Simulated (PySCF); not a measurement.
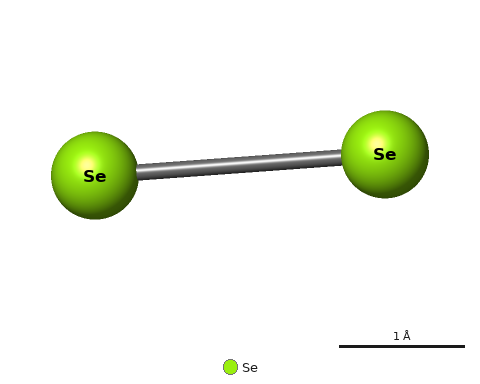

A diatomic species, drawn at its SCS-MP2/3-21G (UHF) bond length. The species is neutral and a spin triplet. Singly occupied orbitals: π↑↑. Program: PySCF 2.14.0; non-relativistic.

Give the equilibrium distance, the harmonic wavenumber and the dissociation energy to ground-configuration atoms with BLYP/3-21G (UKS); HF/3-21G (UHF); SCS-MP2/3-21G (UHF).

The species is Se₂.

```tsv
level	r_e (Å)	ω_e (cm⁻¹)	D_e (eV)
BLYP/3-21G (UKS)	2.349	315	3.45
HF/3-21G (UHF)	2.267	369	0.26
SCS-MP2/3-21G (UHF)	2.355	308	1.84
```
